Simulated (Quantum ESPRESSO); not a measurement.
# Ta(110), 5 layers against a metal electrode, stepped through the charge of the slab, part 2 of 4

Wanted: a table for Ta(110), 5 layers against a metal electrode against the charge of the slab, and what can be fitted to it.

Quantum ESPRESSO 7.5; plane-wave DFT, PBE, GBRV ultrasoft pseudopotentials.

So far. Step 2 (Variable-cell relaxation of the reference):  The last row is no step: it is a fresh SCF in the final cell with a new plane-wave basis, -0 meV from the row before.

**3. Relaxation with pw.x of the reference**

What the set-up leaves free in this member is relaxed.

System of this step: Ta(110), 5 layers. The cell holds 5 atoms: 5 Ta. Its edges and angles: a = 2.872 Å, b = 2.872 Å, c = 24.411 Å, α = 90.0°, β = 90.0°, γ = 70.5°. It derives from Ta. Vacuum lies along c.

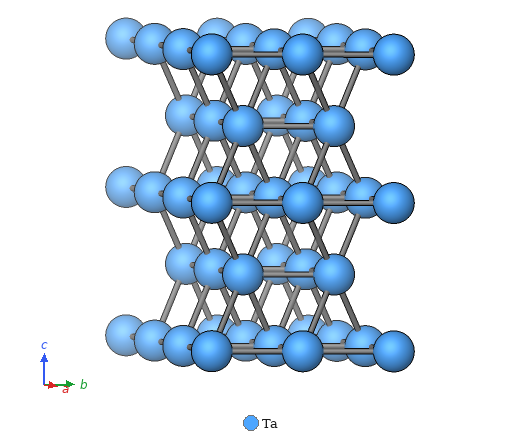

The cell of this step (tantalum blue). 3×2×1 cells are drawn. Some periodic images of atoms are drawn too.

Contents of ref.relax.in:

```
&control
  prefix = 'ref.relax'
  outdir = './out'
  pseudo_dir = './pseudo'
  nstep = 40
  forc_conv_thr = 0.001
  calculation = 'relax'
/
&system
  ibrav = 0
  nat = 5
  ntyp = 1
  ecutwfc = 40
  ecutrho = 200
  occupations = 'smearing'
  smearing = 'mv'
  degauss = 0.02
/
&electrons
  conv_thr = 1e-08
  mixing_beta = 0.4
  electron_maxstep = 120
  mixing_mode = 'local-TF'
/
&ions
/
ATOMIC_SPECIES
  Ta  180.9479  ta_pbe_v1.uspp.F.UPF
CELL_PARAMETERS angstrom
  2.34523627565453 -1.65833247400000 0.00000000000000
  2.34523627565453 1.65833247400000 0.00000000000000
  0.00000000000000 0.00000000000000 24.41114879446101
ATOMIC_POSITIONS crystal
  Ta  0.000000000000 0.000000000000 0.307855312718
  Ta  0.500000000000 0.500000000000 0.403927656359
  Ta  0.000000000000 0.000000000000 0.500000000000 0 0 0
  Ta  0.500000000000 0.500000000000 0.596072343641
  Ta  0.000000000000 0.000000000000 0.692144687282
K_POINTS automatic
  12 12 1 0 0 0
```

Run with:

```sh
$ OMP_NUM_THREADS=1 mpirun -n 4 pw.x -nk 4 -in ref.relax.in > ref.relax.out
```

The log of the run:

```text
[banner, memory and clock lines left out]
Program PWSCF v.7.5 starts

          URL

     Message from routine setup:
     using ibrav=0 with symmetry is DISCOURAGED, use correct ibrav instead

     G-vector sticks info

     bravais-lattice index     =            0
     lattice parameter (alat)  =       5.4279  a.u.
     unit-cell volume          =    1281.3655 (a.u.)^3
     number of atoms/cell      =            5
     number of atomic types    =            1
     number of electrons       =        65.00
     number of Kohn-Sham states=           40
     kinetic-energy cutoff     =      40.0000  Ry
     charge density cutoff     =     200.0000  Ry
     scf convergence threshold =      1.0E-08
     mixing beta               =       0.4000
     number of iterations used =            8  local-TF  mixing
     energy convergence thresh.=      1.0E-04
     force convergence thresh. =      1.0E-03
     Exchange-correlation= SLA  PW   PBE  PBE
                           (   1   4   3   4   0   0   0)
     nstep                     =           40

     celldm(1)=   5.427891  celldm(2)=   0.000000  celldm(3)=   0.000000
     celldm(4)=   0.000000  celldm(5)=   0.000000  celldm(6)=   0.000000

     crystal axes: (cart. coord. in units of alat)
               a(1) = (   0.816497  -0.577350   0.000000 )
               a(2) = (   0.816497   0.577350   0.000000 )
               a(3) = (   0.000000   0.000000   8.498768 )

     reciprocal axes: (cart. coord. in units 2 pi/alat)
               b(1) = (  0.612372 -0.866025  0.000000 )
               b(2) = (  0.612372  0.866025 -0.000000 )
               b(3) = ( -0.000000  0.000000  0.117664 )

     PseudoPot. # 1 for Ta read from file:
     ./pseudo/ta_pbe_v1.uspp.F.UPF
     Pseudo is Ultrasoft + core correction, Zval = 13.0
     Generated by new atomic code, or converted to UPF format
     Using radial grid of  921 points,  7 beta functions with:
                l(1) =   0
                l(2) =   0
                l(3) =   1
                l(4) =   1
                l(5) =   2
                l(6) =   2
                l(7) =   3
     Q(r) pseudized with  6 coefficients,  rinner =    1.300   1.300   1.300
                                                       1.300   1.300   1.300
                                                       1.300

     atomic species   valence    mass     pseudopotential
     Ta               13.00   180.94790     Ta( 1.00)

      8 Sym. Ops., with inversion, found

   Cartesian axes

     site n.     atom                  positions (alat units)
         1        Ta     tau(   1) = (   0.0000000   0.0000000   2.6163909  )
         2        Ta     tau(   2) = (   0.8164966   0.0000000   3.4328875  )
         3        Ta     tau(   3) = (   0.0000000   0.0000000   4.2493841  )
         4        Ta     tau(   4) = (   0.8164966   0.0000000   5.0658807  )
         5        Ta     tau(   5) = (   0.0000000   0.0000000   5.8823773  )

     number of k points=    43  Marzari-Vanderbilt smearing, width (Ry)=  0.0200
                       cart. coord. in units 2pi/alat
        k(    1) = (   0.0000000   0.0000000   0.0000000), wk =   0.0138889
        k(    2) = (   0.0510310   0.0721688   0.0000000), wk =   0.0555556
        k(    3) = (   0.1020621   0.1443376   0.0000000), wk =   0.0555556
        k(    4) = (   0.1530931   0.2165064   0.0000000), wk =   0.0555556
        k(    5) = (   0.2041241   0.2886751   0.0000000), wk =   0.0555556
        k(    6) = (   0.2551552   0.3608439   0.0000000), wk =   0.0555556
        k(    7) = (  -0.3061862  -0.4330127   0.0000000), wk =   0.0277778
        k(    8) = (   0.1020621  -0.0000000   0.0000000), wk =   0.0277778
        k(    9) = (   0.1530931   0.0721688   0.0000000), wk =   0.0555556
        k(   10) = (   0.2041241   0.1443376   0.0000000), wk =   0.0555556
        k(   11) = (   0.2551552   0.2165064   0.0000000), wk =   0.0555556
        k(   12) = (   0.3061862   0.2886751   0.0000000), wk =   0.0555556
        k(   13) = (  -0.2551552  -0.5051815   0.0000000), wk =   0.0555556
        k(   14) = (  -0.2041241  -0.4330127   0.0000000), wk =   0.0555556
        k(   15) = (  -0.1530931  -0.3608439   0.0000000), wk =   0.0555556
        k(   16) = (  -0.1020621  -0.2886751   0.0000000), wk =   0.0555556
        k(   17) = (  -0.0510310  -0.2165064   0.0000000), wk =   0.0555556
        k(   18) = (  -0.0000000  -0.1443376   0.0000000), wk =   0.0277778
        k(   19) = (   0.2041241  -0.0000000   0.0000000), wk =   0.0277778
        k(   20) = (   0.2551552   0.0721688   0.0000000), wk =   0.0555556
        k(   21) = (   0.3061862   0.1443376   0.0000000), wk =   0.0555556
        k(   22) = (   0.3572173   0.2165064   0.0000000), wk =   0.0555556
        k(   23) = (  -0.2041241  -0.5773503   0.0000000), wk =   0.0555556
        k(   24) = (  -0.1530931  -0.5051815   0.0000000), wk =   0.0555556
        k(   25) = (  -0.1020621  -0.4330127   0.0000000), wk =   0.0555556
        k(   26) = (  -0.0510310  -0.3608439   0.0000000), wk =   0.0555556
        k(   27) = (   0.0000000  -0.2886751   0.0000000), wk =   0.0277778
        k(   28) = (   0.3061862   0.0000000   0.0000000), wk =   0.0277778
        k(   29) = (   0.3572173   0.0721688   0.0000000), wk =   0.0555556
        k(   30) = (   0.4082483   0.1443376   0.0000000), wk =   0.0555556
        k(   31) = (  -0.1530931  -0.6495191   0.0000000), wk =   0.0555556
        k(   32) = (  -0.1020621  -0.5773503   0.0000000), wk =   0.0555556
        k(   33) = (  -0.0510310  -0.5051815   0.0000000), wk =   0.0555556
        k(   34) = (   0.0000000  -0.4330127   0.0000000), wk =   0.0277778
        k(   35) = (   0.4082483  -0.0000000   0.0000000), wk =   0.0277778
        k(   36) = (   0.4592793   0.0721688   0.0000000), wk =   0.0555556
        k(   37) = (  -0.1020621  -0.7216878   0.0000000), wk =   0.0555556
        k(   38) = (  -0.0510310  -0.6495191   0.0000000), wk =   0.0555556
        k(   39) = (  -0.0000000  -0.5773503   0.0000000), wk =   0.0277778
        k(   40) = (   0.5103104   0.0000000   0.0000000), wk =   0.0277778
        k(   41) = (  -0.0510310  -0.7938566   0.0000000), wk =   0.0555556
        k(   42) = (   0.0000000  -0.7216878   0.0000000), wk =   0.0277778
        k(   43) = (  -0.6123724   0.0000000   0.0000000), wk =   0.0138889

     Dense  grid:    61183 G-vectors     FFT dimensions: (  25,  25, 216)

     Smooth grid:    43693 G-vectors     FFT dimensions: (  24,  24, 192)

     Initial potential from superposition of free atoms

     starting charge      64.9944, renormalised to      65.0000

[...]
-27.4266 -27.2854 -27.1344 -27.0841 -27.0836 -26.9483 -26.9134 -26.7998
   -26.7902 -26.7712 -26.7156 -26.6978   0.2437   0.9218   2.0707   3.0823
     3.4607   4.9168   5.0309   5.3846   5.5712   5.6310   6.1414   6.1554
     6.4135   6.6836   6.6984   7.7173   8.1740   8.9661   9.4129   9.5724

          k =-0.0000-0.1443 0.0000 (  5503 PWs)   bands (ev):

   -61.0119 -61.0119 -60.6597 -60.6237 -60.5968 -27.8130 -27.7811 -27.4549
   -27.3027 -27.2167 -27.0509 -27.0211 -27.0211 -26.8889 -26.8462 -26.7155
   -26.7149 -26.7143 -26.7120 -26.6654  -0.4900   0.2495   1.4488   2.3954
     2.7434   4.9226   5.0831   5.6891   5.6993   5.8403   6.3621   6.5399
     6.6031   6.9198   7.2593   7.2661   7.8051   8.8278   9.6290   9.9614

          k = 0.2041-0.0000 0.0000 (  5527 PWs)   bands (ev):

   -60.9969 -60.9969 -60.6458 -60.6078 -60.5793 -27.7930 -27.7477 -27.3682
   -27.2849 -27.2809 -27.2189 -27.2115 -27.0129 -26.9906 -26.8858 -26.8858
   -26.8488 -26.8274 -26.7521 -26.7331   0.0588   0.8047   1.9646   2.8344
     3.1064   5.5887   5.9711   6.1773   6.1791   6.3114   6.4110   6.7787
     6.8409   6.9475   7.1662   7.6607   7.7001   7.8099   7.8895   8.3380

          k = 0.2552 0.0722 0.0000 (  5515 PWs)   bands (ev):

   -60.9843 -60.9842 -60.6316 -60.5958 -60.5693 -27.7532 -27.7219 -27.4574
   -27.4435 -27.3548 -27.2579 -27.2376 -27.1389 -27.0733 -27.0232 -26.9218
   -26.8894 -26.8575 -26.7748 -26.7359   0.7251   1.4251   2.5077   3.3722
     3.6121   5.0541   5.4065   5.6682   5.9648   6.3064   6.4049   6.6244
     6.6963   6.9378   7.0426   7.3790   7.8879   8.2548   8.4443   8.6734

          k = 0.3062 0.1443 0.0000 (  5490 PWs)   bands (ev):

   -60.9704 -60.9704 -60.6146 -60.5833 -60.5607 -27.7277 -27.7224 -27.6255
   -27.6247 -27.4465 -27.3451 -27.3026 -27.2086 -27.1616 -27.1196 -26.9376
   -26.8901 -26.8662 -26.7801 -26.7483   1.6214   2.1638   2.9980   3.8280
     4.2921   4.7666   4.8973   5.1764   5.5703   5.7871   5.8270   6.1054
     6.2571   6.6669   6.7429   7.9925   8.1887   8.8028   9.0958   9.5735

          k = 0.3572 0.2165 0.0000 (  5457 PWs)   bands (ev):

   -60.9592 -60.9592 -60.5985 -60.5736 -60.5566 -27.8197 -27.8185 -27.6952
   -27.6933 -27.4884 -27.4856 -27.3684 -27.2112 -27.2069 -27.1447 -26.9677
   -26.8869 -26.8818 -26.7797 -26.7663   2.5931   2.7682   3.1683   3.7068
     4.4535   4.9162   5.0553   5.2806   5.3999   5.4728   5.7194   5.7833
     5.8872   6.3873   6.4167   8.3737   8.5617   9.1322   9.1928   9.9813

          k =-0.2041-0.5774 0.0000 (  5466 PWs)   bands (ev):

   -60.9534 -60.9534 -60.5865 -60.5694 -60.5594 -27.8874 -27.8825 -27.7445
   -27.7220 -27.5642 -27.4439 -27.3679 -27.2493 -27.2447 -27.1269 -26.9969
   -26.9240 -26.8826 -26.7802 -26.7794   3.0143   3.0782   3.3964   3.5963
     4.2539   4.8402   5.0597   5.2155   5.4894   5.6631   5.7955   6.1341
     6.2789   6.4234   6.6321   8.1701   8.5787   8.9834   9.6526  10.1801

          k =-0.1531-0.5052 0.0000 (  5469 PWs)   bands (ev):

   -60.9549 -60.9549 -60.5808 -60.5717 -60.5694 -27.8683 -27.8587 -27.7500
   -27.7127 -27.5501 -27.3882 -27.3352 -27.2929 -27.2670 -27.1017 -27.0130
   -26.9602 -26.8913 -26.7860 -26.7821   3.0253   3.1046   3.4332   3.6813
     4.2929   4.8878   5.0309   5.1667   5.5303   5.7069   6.0880   6.2514
     6.4832   6.9246   6.9302   8.1163   8.2502   9.2518  10.0357  10.4192

          k =-0.1021-0.4330 0.0000 (  5479 PWs)   bands (ev):

   -60.9630 -60.9630 -60.5886 -60.5800 -60.5780 -27.7785 -27.7617 -27.7175
   -27.6832 -27.4591 -27.3350 -27.3293 -27.2939 -27.2275 -27.0769 -27.0015
   -26.9601 -26.9059 -26.7891 -26.7825   2.8170   2.8838   3.3152   3.8914
     4.4454   4.9336   5.0590   5.4137   5.5296   5.8506   6.0695   6.1739
     6.3105   6.6266   6.7954   7.8059   8.3664   9.5525   9.8476  10.2145

          k =-0.0510-0.3608 0.0000 (  5472 PWs)   bands (ev):

   -60.9757 -60.9757 -60.6085 -60.5920 -60.5825 -27.7156 -27.7015 -27.6347
   -27.6154 -27.3443 -27.3292 -27.2753 -27.2477 -27.0983 -27.0115 -26.9544
   -26.9319 -26.9072 -26.7845 -26.7813   1.9938   2.4102   3.2462   4.1502
     4.6088   4.9863   5.1479   5.3654   5.4729   5.6394   5.7634   5.9116
     5.9342   6.4320   6.6901   7.5582   8.4186   8.9584   9.2952   9.9045

          k = 0.0000-0.2887 0.0000 (  5484 PWs)   bands (ev):

   -60.9895 -60.9895 -60.6287 -60.6045 -60.5878 -27.7309 -27.7175 -27.5627
   -27.5091 -27.3095 -27.1957 -27.1956 -27.1856 -26.9730 -26.9230 -26.8991
   -26.8823 -26.8233 -26.7770 -26.7616   1.0428   1.6460   2.7432   3.8928
     4.2859   4.8562   4.9083   5.1070   5.3625   5.5201   5.8589   5.9944
     6.1813   6.5191   6.7577   7.9913   7.9944   8.6805   8.9924  10.0925

          k = 0.3062 0.0000 0.0000 (  5503 PWs)   bands (ev):

   -60.9729 -60.9729 -60.6201 -60.5844 -60.5580 -27.7271 -27.6939 -27.4566
   -27.4564 -27.3866 -27.3821 -27.3434 -27.1961 -27.0920 -27.0919 -27.0550
   -26.9455 -26.9304 -26.8454 -26.7298   1.1764   1.8857   2.9253   3.6432
     3.6830   4.6408   5.0900   5.4296   6.0697   6.1624   6.6095   6.6809
     6.7489   7.5584   7.6390   7.6558   8.0747   8.2286   8.3770   8.5190

          k = 0.3572 0.0722 0.0000 (  5475 PWs)   bands (ev):

   -60.9603 -60.9603 -60.6057 -60.5724 -60.5481 -27.7056 -27.6900 -27.6026
   -27.6024 -27.4558 -27.4267 -27.3259 -27.3209 -27.2224 -27.1709 -27.0622
   -26.9722 -26.9450 -26.8668 -26.7354   1.8237   2.4719   3.3363   3.8256
     3.8888   4.2432   4.7340   5.0163   5.5595   5.7598   6.3075   6.5029
     6.8288   7.6339   7.8224   7.8488   7.9200   8.5368   9.1835   9.4987

          k = 0.4082 0.1443 0.0000 (  5474 PWs)   bands (ev):

   -60.9496 -60.9496 -60.5919 -60.5630 -60.5425 -27.7873 -27.7854 -27.6493
   -27.6384 -27.5328 -27.5088 -27.4124 -27.3220 -27.2976 -27.1955 -27.0680
   -26.9818 -26.9755 -26.8508 -26.7575   2.6075   3.0877   3.5593   3.7740
     3.9993   4.3812   4.7325   4.7480   5.1257   5.3349   6.0174   6.3880
     6.6443   7.2542   7.6033   8.0361   8.2364   9.0032   9.0850   9.9197

          k =-0.1531-0.6495 0.0000 (  5449 PWs)   bands (ev):

   -60.9439 -60.9439 -60.5814 -60.5587 -60.5437 -27.8455 -27.8450 -27.6780
   -27.6742 -27.5620 -27.5255 -27.4389 -27.3403 -27.3300 -27.2026 -27.0971
   -27.0102 -26.9688 -26.8340 -26.7920   3.4124   3.5461   3.6059   3.7217
     4.1182   4.5085   4.8687   4.9034   5.1607   5.2103   5.8067   6.4000
     6.5919   6.7514   7.4325   7.9112   8.4607   8.9640   9.4177  10.1018

          k =-0.1021-0.5774 0.0000 (  5457 PWs)   bands (ev):

   -60.9447 -60.9447 -60.5762 -60.5607 -60.5524 -27.8223 -27.8186 -27.6925
   -27.6719 -27.5594 -27.5121 -27.4321 -27.3403 -27.3303 -27.2039 -27.1319
   -27.0244 -26.9680 -26.8262 -26.8247   3.6463   3.6715   3.8312   3.9892
     4.3887   4.6076   4.9207   5.0465   5.3835   5.5771   5.7042   6.1854
     6.6697   6.8078   6.9347   8.0002   8.2279   9.1175   9.8842  10.4338

          k =-0.0510-0.5052 0.0000 (  5464 PWs)   bands (ev):

   -60.9517 -60.9517 -60.5767 -60.5685 -60.5671 -27.7391 -27.7283 -27.6820
   -27.6551 -27.5296 -27.5093 -27.3796 -27.3009 -27.2782 -27.1938 -27.1251
   -27.0369 -26.9738 -26.8384 -26.8225   3.5239   3.5671   3.8676   4.3424
     4.7122   4.7801   5.0811   5.1089   5.4692   5.6425   5.8968   6.0066
     6.3819   6.8427   6.9167   7.4468   8.4848   9.4986   9.8982  10.3991

          k = 0.0000-0.4330 0.0000 (  5498 PWs)   bands (ev):

   -60.9630 -60.9630 -60.5891 -60.5800 -60.5775 -27.6956 -27.6932 -27.6429
   -27.6378 -27.4403 -27.4401 -27.3249 -27.2973 -27.1562 -27.1131 -27.0473
   -27.0331 -26.9673 -26.8277 -26.8137   2.8708   3.1351   3.7680   4.5452
     4.9201   4.9255   5.2559   5.2564   5.3731   5.6653   5.7180   5.7516
     6.1748   6.7920   6.9170   6.9446   8.4680   9.1754   9.6577   9.8436

          k = 0.4082-0.0000 0.0000 (  5467 PWs)   bands (ev):

   -60.9489 -60.9489 -60.5942 -60.5609 -60.5367 -27.7243 -27.7211 -27.6304
   -27.6100 -27.4863 -27.4814 -27.4338 -27.3970 -27.2519 -27.2100 -27.1912
   -27.0405 -26.9371 -26.9296 -26.7269   2.0900   2.7612   3.4620   3.5525
     3.6671   3.8357   4.3425   4
[key lines of the parts left out:]
total energy              =    -709.22436606 Ry
the Fermi energy is     6.5137 ev
convergence has been achieved in  10 iterations
```

The job ended after 11 min (4 MPI ranks of Arm Neoverse V1, shared host; peak memory 0.81 GiB; 46 min of CPU time).

Relaxation path:

```csv
step,energy less that of the first step (eV),largest force (eV/Å)
1,0.0000,0.4966
2,-0.0158,0.4277
3,-0.0289,0.3481
4,-0.0413,0.2233
5,-0.0465,0.1453
6,-0.0474,0.1326
7,-0.0484,0.1226
8,-0.0496,0.1106
9,-0.0512,0.0927
10,-0.0531,0.0646
11,-0.0546,0.0214
12,-0.0548,0.0007
```

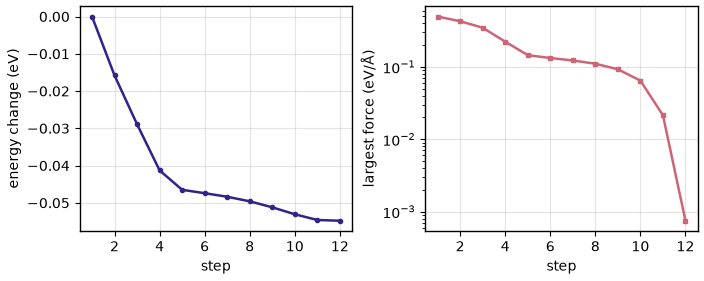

Energy and largest force along the relaxation.

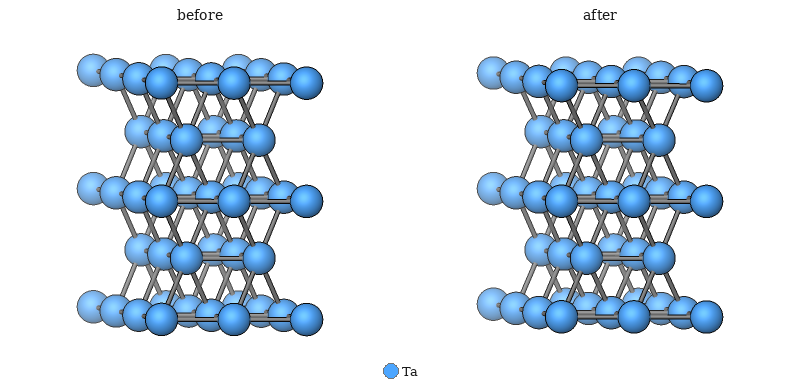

The structure before and after the relaxation, drawn at the same scale.

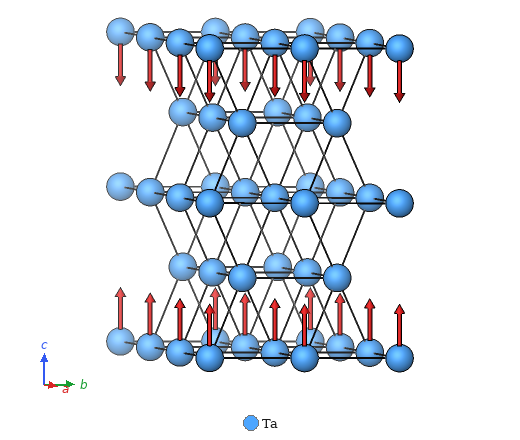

Displacements in the relaxation, exaggerated; the longest in the cell stands for 0.10 Å. 3×2×1 cells are drawn. Some periodic images of atoms are drawn too.

The atoms that moved most (Å):

```csv
atom,dx,dy,dz,length
Ta1,0.000,0.000,0.103,0.103
Ta5,0.000,0.000,-0.103,0.103
```

Final coordinates:

```cif
data_structure
_symmetry_space_group_name_H-M 'P 1'
_symmetry_Int_Tables_number 1
_cell_length_a 2.8723
_cell_length_b 2.8723
_cell_length_c 24.4111
_cell_angle_alpha 90.000
_cell_angle_beta 90.000
_cell_angle_gamma 70.529
_cell_volume 189.88
loop_
_atom_site_label
_atom_site_type_symbol
_atom_site_fract_x
_atom_site_fract_y
_atom_site_fract_z
_atom_site_occupancy
Ta1 Ta 0.00000 0.00000 0.31209 1
Ta2 Ta 0.50000 0.50000 0.40395 1
Ta3 Ta 0.00000 0.00000 0.50000 1
Ta4 Ta 0.50000 0.50000 0.59605 1
Ta5 Ta 0.00000 0.00000 0.68791 1
```

The relaxation lowers the energy by 11 meV an atom. On the free atoms the largest force ends at 0.001 eV/Å.

Numbers from this step:

| Item | Value |
| --- | --- |
| free energy | -9649.4927 eV |
| Fermi energy | 6.512 eV |

(Continued in part 3 of 4.)

[Logs are printed without paths, hosts, clocks, repeated set-up lines and the standing remarks that a program may print on its own settings, such as how far it seeks lower states.]

[Hosts, paths, dates, database ids (printed as entryN), source tags and the programs' standing remarks are cut or masked in the printed files.]

[Maps of the electrostatic potential energy from the unnamed code leave out the sawtooth potential of an applied field or a dipole correction, so their vacuum need not be flat; planar profiles and work functions include it.]
